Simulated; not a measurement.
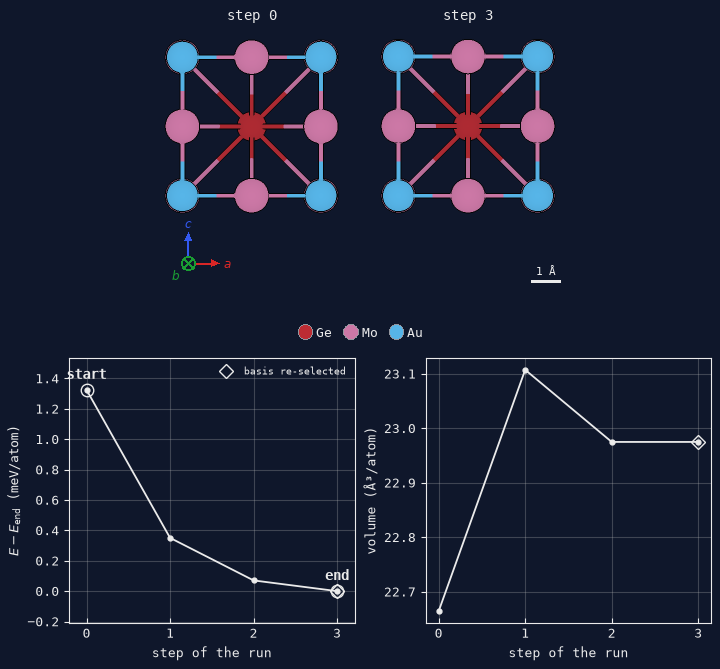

First and last geometry of a relaxation of a crystal of GeMo3Au (a generated structure, set up in Pm-3m), with the history of the run. Style: ball-and-stick. Shown: the cell of the calculation, along the b axis.

All numbers below come from an electronic-structure code, DFT PBE, scalar-relativistic, plane waves, PAW. (plane-wave cutoff 420 eV; k-point mesh 8 × 8 × 8; occupations gaussian; smearing width 0.1 eV; collinear spin; cell and atoms relaxed; force threshold 0.01 eV/Å; at most 80 steps)

**Read the history and describe the run.**

It converged. The atoms keep their places relative to the cell (all moves are under 0.005 Å). The drawn cell changes as follows: a = b = c 4.839 → 4.861 Å (+0.5 %); the volume changes by +1.4 %. Some distances before and after: Ge–Mo 3.422 → 3.437 Å, Au–Mo 2.420 → 2.431 Å. The space group stays Pm-3m (No. 221). After 2 accepted moves (3 points after the start) the energy has fallen by 1.3 meV per atom. All forces vanish by symmetry, so only the cell relaxes. The pressure goes from 1.40 to −0.02 GPa. At 1 point the geometry stayed and the basis and grid were re-selected for the new cell (energy shift of 0.1 meV per atom at most each time). The run may lie on a higher electronic state than the lowest, so the end point isn't shown to be the ground-state structure. Cost: 3.7 min on 1 thread of Arm Neoverse N1, with other jobs on the host, peak memory 0.59 GiB.

```tsv
step	E − E(0), meV/atom	pressure, GPa	volume, Å³/atom	note
0	0.00	1.40	22.664	
1	-0.97	-0.58	23.107	
2	-1.25	-0.01	22.975	
3	-1.32	-0.02	22.975	same geometry, new basis
```
